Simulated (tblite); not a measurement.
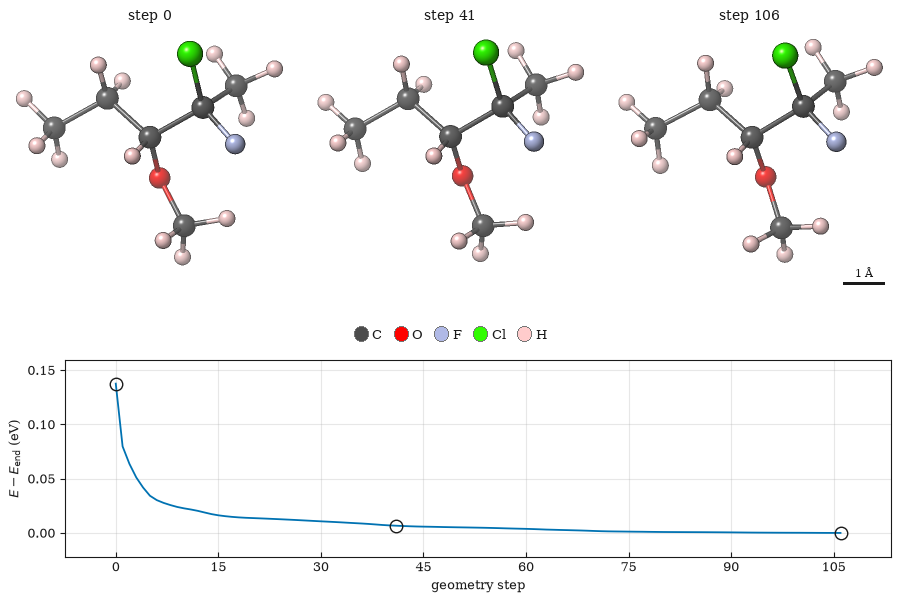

Frames of a relaxation of C6H12ClFO, marked on the history of the run. A ball-and-stick model, seen face on.

The calculation used GFN2-xTB geometry optimisation, gas phase in tblite 0.8.0. 

Question: Describe the path.

Answer: An H atom moves most after the best rigid fit: 0.39 Å. By element the largest moves are H 0.39 Å, O 0.15 Å, Cl 0.13 Å, C 0.11 Å, F 0.07 Å. Among the contacts that change: C–O 1.447 → 1.411 Å, C–C 1.556 → 1.532 Å, C–H 1.107 → 1.087 Å, C–O 1.425 → 1.410 Å. Bond angles that change, for instance: C–O–C 112.8° → 116.1°, C–C–H 110.9° → 107.8°, H–C–H 106.5° → 109.5°. Over 106 geometry steps the energy falls by 0.138 eV. The run took 1.5 s on 1 thread of Arm Neoverse N1, on a shared host. From step 0 to 41: an H atom moves most (0.20 Å), energy −0.131 eV. From step 41 to 106: H atoms move most (0.26 Å), energy −0.007 eV.
